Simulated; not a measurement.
## YbSn3: geometry relaxation (part 1 of 2)

YbSn3 (Pm-3m, 4 atoms in the cell), computed with DFT, PBE, paw_fr, spin-orbit coupling, Ueff = 3 eV on Yb f.

The structure was built on a prototype by a generator; it need not be a known phase. The run did not end well. Figures and captions count atoms from 1; the log counts them from 0 in places.

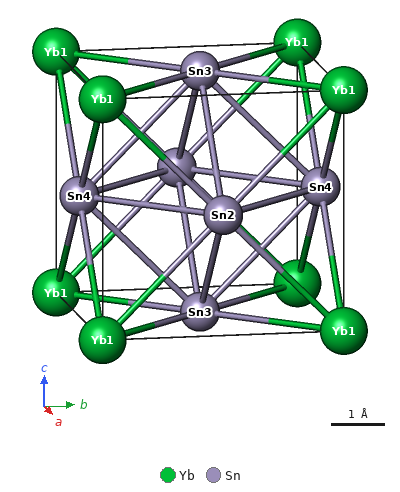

**Figure 1.** The starting structure (ball-and-stick view of the cell of the calculation, seen slightly off an axis; atoms are numbered from 1 in the order of the input). An atom can appear more than once, as a periodic image. Near neighbours in the periodic cell (some may lie outside the picture): Yb has 12 Sn at 3.32 Å; Sn has 8 Sn at 3.32 Å and 4 Yb at 3.32 Å.

### Input
```yaml
crystal:
  lattice:
    - [4.69855703, 0.0, 0.0]
    - [0.0, 4.69855703, 0.0]
    - [0.0, 0.0, 4.69855703]
  atoms:
    - { symbol: Yb, position: [0.0, 0.0, 0.0] }
    - { symbol: Sn, position: [0.0, 0.5, 0.5] }
    - { symbol: Sn, position: [0.5, 0.5, 0.0] }
    - { symbol: Sn, position: [0.5, 0.0, 0.5] }
basis:
  ecutwfc: 420
kpoints:
  mp_grid: { grid: [8, 8, 8] }
hamiltonian:
  xc: pbe
  hubbard: { sites: [{ species: Yb, l: f, u_eff: 3.0 }], double_counting: amf }
  pseudopotentials: { kind: paw_fr }
scf:
  occupations: { method: gaussian, width: 0.05 }
  initial_density: { chi_scale: 0.1 }
output:
  forces: true
  eigenvalues: true
  stress: true
relax:
  adjacent_minimum: "off"
  f_tol: 0.005
  max_steps: 80
  cell: { stress_tol: 0.05 }
magnetization:
  noncollinear: true
  spin_orbit: true
```

Run on 8 threads of Arm Neoverse V2, 24 GiB of memory available, shared host.

Run as:
```bash
dft run input.yaml --threads 8 --pin off --max-ram 14336MiB --backend cpu --events-out ev --progress --plain --runs-dir out
```

### Log
```
Yb: projections on atomic orbitals take those of the free atom [Kr 4d10] 4f14 5s2 5p6 5d0 6s2, of charge +0.00 (hamiltonian.pseudopotentials.projection_atoms); the dataset's partial waves leave at most 1.3e-4 of an orbital's norm unspanned inside its sphere
Sn: projections on atomic orbitals take those of the free atom [Kr] 4d10 5s2 5p2, of charge +0.00 (hamiltonian.pseudopotentials.projection_atoms); the dataset's partial waves leave at most 1.3e-7 of an orbital's norm unspanned inside its sphere
Engine: dft, aarch64-unknown-linux-gnu
Pseudopotentials: kind: paw_fr
Pseudopotential: Yb, paw_fr, valence charge 24, recommended cutoff 420 eV (normal), Yb.paw#standard-fr
Pseudopotential: Sn, paw_fr, valence charge 14, recommended cutoff 420 eV (normal), Sn.paw#standard-fr
Functional definition: PBE
  parameter kappa = 0.804
  parameter beta = 0.06672455060314922
  exchange = pbe_x(kappa = kappa, mu = beta*pi^2/3)
  correlation = pbe_c(beta = beta)
non-collinear run that drives no moment, with spin-orbit: no starting moment large enough to seed its density (crystal.atoms[].spin), no starting occupations that ask for one, no magnetisation constraint and no magnetic field, so the semilocal B_xc is pinned to zero
Crystal: 4 atoms, lattice volume = 103.727 Å³
Basis set: ecut = 420 eV, 2007 PW (Γ), exchange–correlation on 64×64×64 points (8 copies of the dense FFT grid, shifted against one another)
Bands: 80, of which v1, the nominal top of the filled ones, is band 66 counted from 1 (65 counted from 0)
Symmetry: 48 space group operations + 48 with time reversal
Magnetic group: BNS 221.93 (UNI 1595), of the structure as read, at distance tolerance 4.7e-5 Å
k-points: 35 of 512
Projection manifold: j_resolved (fully-relativistic pseudo-atomic orbitals)
Non-local potential: Yb, projectors of the file, l = 0: 3, l = 1: 4, l = 2: 4, l = 3: 6
Non-local potential: Sn, projectors of the file, l = 0: 2, l = 1: 4, l = 2: 4, l = 3: 4
PAW form: soft (Blöchl's): semilocal exchange-correlation on the pseudo side does not see the compensation charge
PAW one-centre angular grid: Yb, 590 points (default); XC on 64 Gauss nodes
PAW one-centre angular grid: Sn, 590 points (default); XC on 64 Gauss nodes
Initial density: superposition of atomic densities (chi_scale 0.1, normalization cell)
Initial wavefunctions: pseudopotential atomic-orbital guess
Functional: x = pbe(κ = 0.804, μ = 0.2195149727645171), c = pbe(β = 0.06672455060314922)
iter 1 solved again at ethr=1.36e-3 eV; its pass at ethr=3.10e-3 eV (dr2=8.98e-1 eV) is discarded
SCF iter   1: F=—  HF=-31891.824385 eV  |F-HF|=—  |Δ(HF+E_count)|=         —  Δρ=3.22e-2  dr2=1.01e0  dr2_m=0.00e0 (ungated)  ethr=1.36e-3  |M|=0.00e0 ∫|m|=0.00e0 μB  |m|>n=0.0e0 m-floor=0.0e0 τ_xc=0.0e0  β_m=0.30  ⟨swp⟩=1.7  Hψ=16724  notcnv=0
preconditioner: auto → Kerker (q_TF=auto, 2.530 Å⁻¹)  [metal: Δε(μ)=0.018 eV  Ē_g=15.816 eV  σ=0.050 eV  W_gap=0.20  n_scr=26 (ndim 8)  ℏωp=29.2 eV  f_vac=0.000  D(μ)=3.17/eV (n_scr^D=26)]
spin=Noncollinear: Kerker preconditioning applied to the charge; magnetization (m_x, m_y, m_z) channels mix plain (no charge-response kernel on spin).
SCF iter   2: F=—  HF=-31892.050831 eV  |F-HF|=—  |Δ(HF+E_count)|=   2.26e-1  Δρ=3.94e-2  dr2=1.57e0  dr2_m=0.00e0 (ungated)  ethr=1.36e-3  |M|=0.00e0 ∫|m|=0.00e0 μB  |m|>n=0.0e0 m-floor=0.0e0 τ_xc=0.0e0  β_m=0.16  ⟨swp⟩=2.9  Hψ=5638  notcnv=0
preconditioner: auto → Resta (q_TF=auto, 2.530 Å⁻¹)  ε∞=4.3  [insulator: Δε(μ)=0.090 eV  Ē_g=16.108 eV  σ=0.050 eV  W_gap=0.80  n_scr=26 (ndim 8)  ℏωp=29.2 eV  f_vac=0.000  D(μ)=0.98/eV (n_scr^D=0)  ε∞_Penn≈4.3]
spin=Noncollinear: Resta preconditioning applied to the charge; magnetization (m_x, m_y, m_z) channels mix plain (no charge-response kernel on spin).
SCF iter   3: F=—  HF=-31891.795053 eV  |F-HF|=—  |Δ(HF+E_count)|=   2.56e-1  Δρ=2.04e-2  dr2=4.66e-1  dr2_m=0.00e0 (ungated)  ethr=1.36e-3  |M|=0.00e0 ∫|m|=0.00e0 μB  |m|>n=0.0e0 m-floor=0.0e0 τ_xc=0.0e0  β_m=0.31  ⟨swp⟩=2.6  Hψ=4094  notcnv=0  defer=202
SCF iter   4: F=—  HF=-31891.770894 eV  |F-HF|=—  |Δ(HF+E_count)|=   2.42e-2  Δρ=2.46e-2  dr2=6.26e-1  dr2_m=0.00e0 (ungated)  ethr=7.06e-4  |M|=0.00e0 ∫|m|=0.00e0 μB  |m|>n=0.0e0 m-floor=0.0e0 τ_xc=0.0e0  β_m=0.44  ⟨swp⟩=3.0  Hψ=3470  notcnv=0  defer=258
SCF iter   5: F=—  HF=-31891.770873 eV  |F-HF|=—  |Δ(HF+E_count)|=   2.09e-5  Δρ=2.62e-2  dr2=7.37e-1  dr2_m=0.00e0 (ungated)  ethr=7.06e-4  |M|=0.00e0 ∫|m|=0.00e0 μB  |m|>n=0.0e0 m-floor=0.0e0 τ_xc=0.0e0  β_m=0.58  ⟨swp⟩=1.7  Hψ=3326  notcnv=0  defer=278
SCF iter   6: F=—  HF=-31891.736822 eV  |F-HF|=—  |Δ(HF+E_count)|=   3.41e-2  Δρ=2.63e-3  dr2=8.53e-3  dr2_m=0.00e0 (ungated)  ethr=7.06e-4  |M|=0.00e0 ∫|m|=0.00e0 μB  |m|>n=0.0e0 m-floor=0.0e0 τ_xc=0.0e0  β_m=0.52  ⟨swp⟩=1.8  Hψ=2616  notcnv=0  defer=278
SCF iter   7: F=—  HF=-31891.736508 eV  |F-HF|=—  |Δ(HF+E_count)|=   3.14e-4  Δρ=1.47e-3  dr2=2.50e-3  dr2_m=0.00e0 (ungated)  ethr=1.29e-5  |M|=0.00e0 ∫|m|=0.00e0 μB  |m|>n=0.0e0 m-floor=0.0e0 τ_xc=0.0e0  β_m=0.76  ⟨swp⟩=2.0  Hψ=5368  notcnv=0  defer=282
SCF iter   8: F=—  HF=-31891.737895 eV  |F-HF|=—  |Δ(HF+E_count)|=   1.39e-3  Δρ=4.73e-3  dr2=2.34e-2  dr2_m=0.00e0 (ungated)  ethr=3.79e-6  |M|=0.00e0 ∫|m|=0.00e0 μB  |m|>n=0.0e0 m-floor=0.0e0 τ_xc=0.0e0  β_m=0.88  ⟨swp⟩=2.0  Hψ=4900  notcnv=0  defer=282  recentre
SCF iter   9: F=—  HF=-31891.736396 eV  |F-HF|=—  |Δ(HF+E_count)|=   1.50e-3  Δρ=5.27e-4  dr2=3.00e-4  dr2_m=0.00e0 (ungated)  ethr=3.79e-6  |M|=0.00e0 ∫|m|=0.00e0 μB  |m|>n=0.0e0 m-floor=0.0e0 τ_xc=0.0e0  β_m=0.87  ⟨swp⟩=2.0  Hψ=3182  notcnv=0  defer=282
SCF iter  10: F=—  HF=-31891.736384 eV  |F-HF|=—  |Δ(HF+E_count)|=   1.20e-5  Δρ=1.05e-4  dr2=1.16e-5  dr2_m=0.00e0 (ungated)  ethr=4.54e-7  |M|=0.00e0 ∫|m|=0.00e0 μB  |m|>n=0.0e0 m-floor=0.0e0 τ_xc=0.0e0  β_m=0.92  ⟨swp⟩=1.3  Hψ=2562  notcnv=0  defer=282
SCF iter  11: F=—  HF=-31891.736446 eV  |F-HF|=—  |Δ(HF+E_count)|=   6.18e-5  Δρ=4.06e-5  dr2=1.54e-6  dr2_m=0.00e0 (ungated)  ethr=1.75e-8  |M|=0.00e0 ∫|m|=0.00e0 μB  |m|>n=0.0e0 m-floor=0.0e0 τ_xc=0.0e0  β_m=0.69  ⟨swp⟩=2.0  Hψ=4642  notcnv=0  defer=282
SCF iter  12: F=—  HF=-31891.736445 eV  |F-HF|=—  |Δ(HF+E_count)|=   5.37e-7  Δρ=3.90e-6  dr2=1.69e-8  dr2_m=0.00e0 (ungated)  ethr=1.52e-10  |M|=0.00e0 ∫|m|=0.00e0 μB  |m|>n=0.0e0 m-floor=0.0e0 τ_xc=0.0e0  β_m=0.85  ⟨swp⟩=11.4  Hψ=18058  notcnv=0
SCF iter  13: F=-31891.736445 eV  HF=-31891.736445 eV  |F-HF|=1.15e-7  |Δ(HF+E_count)|=   1.89e-8  Δρ=8.86e-6  dr2=8.36e-8  dr2_m=0.00e0 (ungated)  ethr=2.55e-11  |M|=0.00e0 ∫|m|=0.00e0 μB  |m|>n=0.0e0 m-floor=0.0e0 τ_xc=0.0e0  ⟨swp⟩=5.2  Hψ=10345  notcnv=0
SCF 1 converged in 13 iterations: F = -31891.736445 eV  dr2 = 8.36e-8
  greatest PAW one-centre occupation: 0.997 electrons in one spin orbital (limit 2), on the Yb atom at site 0 (counted from 0), in its partial waves of l = 0
relax step   1: F+E_penalty+E_count = -31891.73644496 eV  Δ(F+E_penalty+E_count) = +0.000e0 eV  max|allowed force component| = 4.645e-27 eV/Å  Δτ_max = 0.0000 Å  P = +0.692 GPa  Ω = 103.727 Å³  (13 SCF iters, dr2 threshold 1.00e-7 eV, accepted)
Crystal: 4 atoms, lattice volume = 105.552 Å³
Basis set: ecut = 420 eV, 2103 PW (Γ), exchange–correlation on 64×64×64 points (8 copies of the dense FFT grid, shifted against one another)
Projection manifold: j_resolved (fully-relativistic pseudo-atomic orbitals)
Initial density: handed on by an earlier stage of this run
Initial wavefunctions: those handed on with the density
iter 1 solved again at ethr=1.21e-5 eV; its pass at ethr=3.10e-3 eV (dr2=7.97e-3 eV) is discarded
SCF iter   1: F=—  HF=-31891.739413 eV  |F-HF|=—  |Δ(HF+E_count)|=         —  Δρ=2.72e-3  dr2=6.01e-3  dr2_m=0.00e0 (ungated)  ethr=1.21e-5  |M|=0.00e0 ∫|m|=0.00e0 μB  |m|>n=0.0e0 m-floor=0.0e0 τ_xc=0.0e0  β_m=0.30  ⟨swp⟩=2.7  Hψ=13590  notcnv=0
preconditioner: auto → Resta (q_TF=auto, 2.523 Å⁻¹)  ε∞=4.2  [insulator: Δε(μ)=0.057 eV  Ē_g=16.088 eV  σ=0.050 eV  W_gap=0.56  n_scr=26 (ndim 8)  ℏωp=28.9 eV  f_vac=0.000  D(μ)=1.36/eV (n_scr^D=6)  ε∞_Penn≈4.2]
spin=Noncollinear: Resta preconditioning applied to the charge; magnetization (m_x, m_y, m_z) channels mix plain (no charge-response kernel on spin).
SCF iter   2: F=—  HF=-31891.744000 eV  |F-HF|=—  |Δ(HF+E_count)|=   4.59e-3  Δρ=8.73e-3  dr2=8.55e-2  dr2_m=0.00e0 (ungated)  ethr=9.11e-6  |M|=0.00e0 ∫|m|=0.00e0 μB  |m|>n=0.0e0 m-floor=0.0e0 τ_xc=0.0e0  β_m=0.16  ⟨swp⟩=2.7  Hψ=5436  notcnv=0  recentre
preconditioner: auto → Kerker (q_TF=auto, 2.523 Å⁻¹)  [metal: Δε(μ)=0.028 eV  Ē_g=16.063 eV  σ=0.050 eV  W_gap=0.31  n_scr=26 (ndim 8)  ℏωp=28.9 eV  f_vac=0.000  D(μ)=1.87/eV (n_scr^D=6)]
spin=Noncollinear: Kerker preconditioning applied to the charge; magnetization (m_x, m_y, m_z) channels mix plain (no charge-response kernel on spin).
SCF iter   3: F=—  HF=-31891.739000 eV  |F-HF|=—  |Δ(HF+E_count)|=   5.00e-3  Δρ=8.86e-4  dr2=7.33e-4  dr2_m=0.00e0 (ungated)  ethr=9.11e-6  |M|=0.00e0 ∫|m|=0.00e0 μB  |m|>n=0.0e0 m-floor=0.0e0 τ_xc=0.0e0  β_m=0.18  ⟨swp⟩=2.1  Hψ=5290  notcnv=0
SCF iter   4: F=—  HF=-31891.738886 eV  |F-HF|=—  |Δ(HF+E_count)|=   1.14e-4  Δρ=3.02e-4  dr2=3.34e-4  dr2_m=0.00e0 (ungated)  ethr=1.11e-6  |M|=0.00e0 ∫|m|=0.00e0 μB  |m|>n=0.0e0 m-floor=0.0e0 τ_xc=0.0e0  β_m=0.43  ⟨swp⟩=1.5  Hψ=3016  notcnv=0  defer=1
SCF iter   5: F=—  HF=-31891.738860 eV  |F-HF|=—  |Δ(HF+E_count)|=   2.61e-5  Δρ=3.76e-4  dr2=1.78e-4  dr2_m=0.00e0 (ungated)  ethr=5.07e-7  |M|=0.00e0 ∫|m|=0.00e0 μB  |m|>n=0.0e0 m-floor=0.0e0 τ_xc=0.0e0  β_m=0.68  ⟨swp⟩=2.1  Hψ=4661  notcnv=0  defer=1
SCF iter   6: F=—  HF=-31891.738870 eV  |F-HF|=—  |Δ(HF+E_count)|=   1.02e-5  Δρ=5.41e-4  dr2=3.29e-4  dr2_m=0.00e0 (ungated)  ethr=2.70e-7  |M|=0.00e0 ∫|m|=0.00e0 μB  |m|>n=0.0e0 m-floor=0.0e0 τ_xc=0.0e0  β_m=0.49  ⟨swp⟩=1.2  Hψ=2796  notcnv=0  defer=1
SCF iter   7: F=—  HF=-31891.738848 eV  |F-HF|=—  |Δ(HF+E_count)|=   2.16e-5  Δρ=3.15e-5  dr2=1.32e-6  dr2_m=0.00e0 (ungated)  ethr=2.70e-7  |M|=0.00e0 ∫|m|=0.00e0 μB  |m|>n=0.0e0 m-floor=0.0e0 τ_xc=0.0e0  β_m=0.74  ⟨swp⟩=2.0  Hψ=3590  notcnv=0  defer=1
SCF iter   8: F=—  HF=-31891.738848 eV  |F-HF|=—  |Δ(HF+E_count)|=   3.40e-7  Δρ=2.98e-5  dr2=1.18e-6  dr2_m=0.00e0 (ungated)  ethr=6.06e-10  |M|=0.00e0 ∫|m|=0.00e0 μB  |m|>n=0.0e0 m-floor=0.0e0 τ_xc=0.0e0  β_m=0.86  ⟨swp⟩=10.7  Hψ=18379  notcnv=0
SCF iter   9: F=-31891.738848 eV  HF=-31891.738848 eV  |F-HF|=1.95e-7  |Δ(HF+E_count)|=   8.55e-8  Δρ=1.55e-5  dr2=2.81e-7  dr2_m=0.00e0 (ungated)  ethr=6.06e-10  |M|=0.00e0 ∫|m|=0.00e0 μB  |m|>n=0.0e0 m-floor=0.0e0 τ_xc=0.0e0  ⟨swp⟩=4.1  Hψ=11247  notcnv=0
SCF 2 converged in 9 iterations: F = -31891.738848 eV  dr2 = 2.81e-7
relax step   2: F+E_penalty+E_count = -31891.73884754 eV  Δ(F+E_penalty+E_count) = -2.403e-3 eV  max|allowed force component| = 1.315e-25 eV/Å  Δτ_max = 0.0000 Å  P = -0.190 GPa  Ω = 105.552 Å³  energy of the carried Pulay correction = -4.046e-4 eV  (9 SCF iters, dr2 threshold 4.00e-7 eV, accepted)
Crystal: 4 atoms, lattice volume = 105.154 Å³
Projection manifold: j_resolved (fully-relativistic pseudo-atomic orbitals)
iter 1 solved again at ethr=5.39e-7 eV; its pass at ethr=3.10e-3 eV (dr2=3.55e-4 eV) is discarded
```

Cost: the run behind this (4 atoms in its input) was stopped at its time limit after 48 s of wall time on 8 threads of Arm Neoverse V2. The machine was shared, and the program was a development build.
